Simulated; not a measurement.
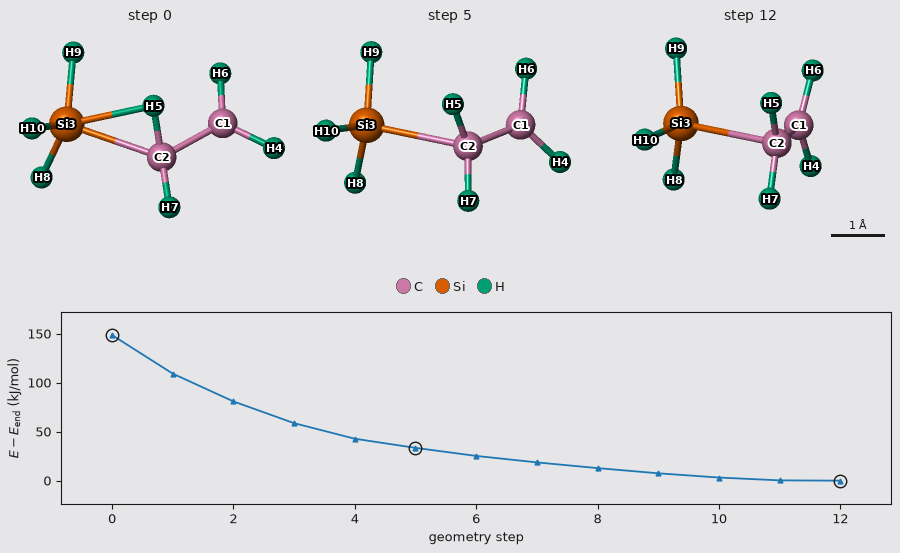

Frames of a relaxation of C$_{2}$H$_{7}$Si (charge +1), marked on the history of the run. Style: ball-and-stick. Shown at a tilt.

Level of theory: RKS PBE-D4/def2-SVP.

Input file:
```yaml
crystal:
  periodic: [false, false, false]
  atoms:
    - {symbol: C, position_ang: [-1.223662, 0.589574, -0.583798]}
    - {symbol: C, position_ang: [-0.082475, -0.195938, -0.573438]}
    - {symbol: Si, position_ang: [1.020662, -0.589394, 0.958267]}
    - {symbol: H, position_ang: [-1.840882, 0.681313, -1.475554]}
    - {symbol: H, position_ang: [0.263227, 0.680520, -0.087732]}
    - {symbol: H, position_ang: [-1.582376, 1.055955, 0.331681]}
    - {symbol: H, position_ang: [0.190899, -0.632406, -1.537444]}
    - {symbol: H, position_ang: [0.740629, -2.033784, 1.116961]}
    - {symbol: H, position_ang: [0.509245, 0.257129, 2.054543]}
    - {symbol: H, position_ang: [2.406274, -0.296807, 0.542807]}
basis:
  gaussian: {orbitals: def2-SVP}
total_charge: 1
hamiltonian: {xc: pbe, dispersion: d4}
relax: {f_tol: 0.03, max_steps: 250}
```

Launched with:
```bash
dft run in.yaml --threads 2 --pin off --events-out ev --progress --plain --max-ram 4352MiB
```

> Describe the path.

H4 moves most after the best rigid fit: 1.62 Å. Largest moves by element: H 1.62 Å, C 0.80 Å, Si 0.41 Å. Some distances before and after: Si3–H5 1.811 → 2.729 Å, C1–Si3 2.967 → 2.239 Å, C2–Si3 1.928 → 2.266 Å, C2–H5 1.060 → 1.106 Å. Among the angles between lasting bonds that change: C1–C2–Si3 126.4° → 71.1°, C1–C2–H5 78.7° → 121.4°, Si3–C2–H5 67.6° → 102.6°. After 12 geometry steps the energy has fallen by 148.7 kJ/mol. The largest force component goes from 3.1 to 0.028 eV/Å. From step 0 to 5: H4 moves most (0.79 Å), energy −115.2 kJ/mol. From step 5 to 12: H4 moves most (0.95 Å), energy −33.5 kJ/mol.

```
step  E − E(0), kJ/mol  largest force component, eV/Å
   0              0.00                         3.1007
   1            -39.38                         1.6547
   2            -67.76                         1.0614
   3            -89.97                         0.7448
   4           -105.87                         0.5769
   5           -115.20                         0.5358
   6           -123.42                         0.4007
   7           -130.04                         0.4989
   8           -135.87                         0.2986
   9           -141.18                         0.5993
  10           -145.50                         0.8231
  11           -148.39                         0.1548
  12           -148.70                         0.0283
```

Run time: the run behind this (10 atoms in its input) took 17 s on 2 threads of Arm Neoverse V1. The host was shared, and the program was a development build.
